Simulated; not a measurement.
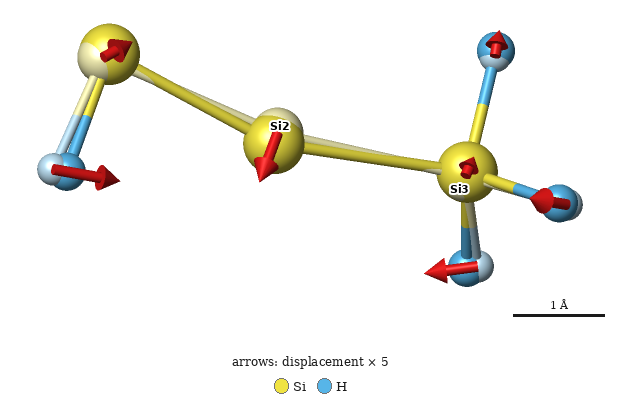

A relaxation of Si$_{3}$H$_{4}$. The starting structure is drawn faded, the final one solid; red arrows show the displacements, magnified 5 times. The two geometries are superimposed by the best rigid fit.

Style: ball-and-stick. Shown at a tilt.

The run was meant to prepare an end point of a later path (hydrogen shift) calculation, from a guessed geometry; whether the relaxed structure still is that end point isn't judged here.

All numbers below come from RKS PBE0-D4/def2-SVP.

Input
```yaml
crystal:
  periodic: [false, false, false]
  atoms:
    - { symbol: Si, position_ang: [-2.75092, -1.27278, -0.17246] }
    - { symbol: Si, position_ang: [-0.73648, -0.43814, -0.10536] }
    - { symbol: Si, position_ang: [1.17453, 0.75967, 0.21591] }
    - { symbol: H, position_ang: [-2.4491, -2.47979, -1.03922] }
    - { symbol: H, position_ang: [1.816, 1.42762, -0.94046] }
    - { symbol: H, position_ang: [0.6451, 1.84815, 1.07714] }
    - { symbol: H, position_ang: [2.30087, 0.15527, 0.96445] }
basis:
  gaussian: { orbitals: def2-SVP }
hamiltonian:
  xc: pbe0
  dispersion: d4
relax:
  f_tol: 0.02
  max_steps: 50
output:
  orbitals: {}
```

Command:
```bash
dft run input.yaml --threads 1 --pin off --max-ram 2048MiB --backend cpu --events-out ev --progress --plain --runs-dir out
```

Q: What happened in the run?

A: The atom that moves furthest after the best rigid fit is H4 (0.16 Å). By element the largest moves are H 0.16 Å, Si 0.13 Å. Among the contacts that change: Si2–Si3 2.278 → 2.338 Å, Si1–Si2 2.182 → 2.125 Å, Si1–H4 1.516 → 1.531 Å, Si3–H5 1.481 → 1.494 Å. Bond angles that change, for instance: Si1–Si2–Si3 168.5° → 159.1°, Si2–Si1–H4 98.0° → 88.8°, Si2–Si3–H7 119.6° → 111.8°. Over 3 geometry steps the energy falls by 4.52 kcal/mol. The largest force component goes from 1.2 to 0.016 eV/Å. Cost: 8.8 s on 1 thread of Intel(R) Xeon(R) Platinum 8488C (Sapphire Rapids), with other jobs on the host, peak memory 0.16 GiB.
